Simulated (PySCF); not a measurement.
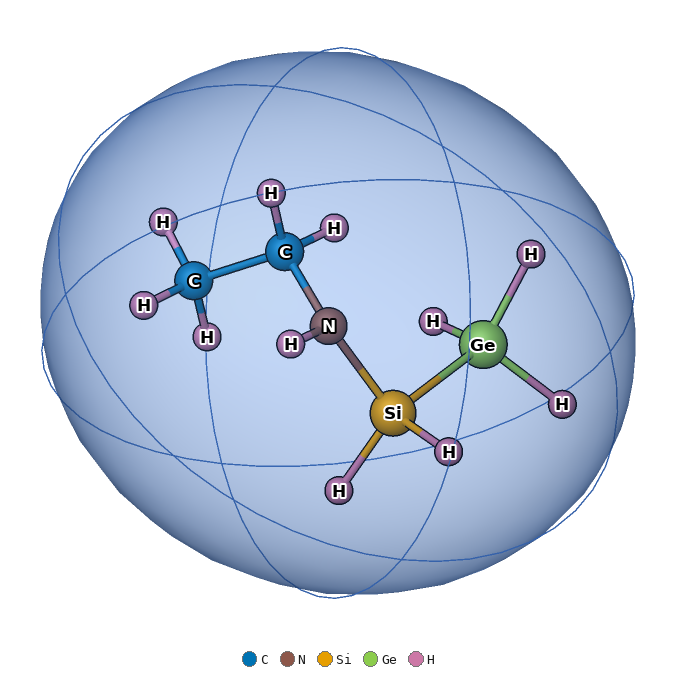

The ellipsoid shows the static dipole polarisability: its half-axes are proportional to the principal values. The computed structure is the end point of a GFN2-xTB optimisation. No frequency run is at hand to confirm it as a minimum. Level of theory: PBE0/def2-SVPD (PySCF 2.14.0).

**Give the principal values, the mean and the anisotropy.**

Principal values 81.7, 93.6, 103.3 bohr³; mean 92.8 bohr³ (13.76 Å³); anisotropy 18.7 bohr³, so the longest axis is 1.26 times the shortest.

The geometry is semi-empirical. Around Ge, Si such bond lengths and angles can be off by a tenth of an ångström or more and by several degrees, and values that hang on the shape move with them.

Time and hardware: the TDDFT PBE0/def2-SVPD run behind this (16 atoms in its input) took 90 s (wall time) on one thread of Intel Xeon at 2.5 GHz, with a peak memory of 0.85 GiB. The host was shared with other jobs, which can slow a run.
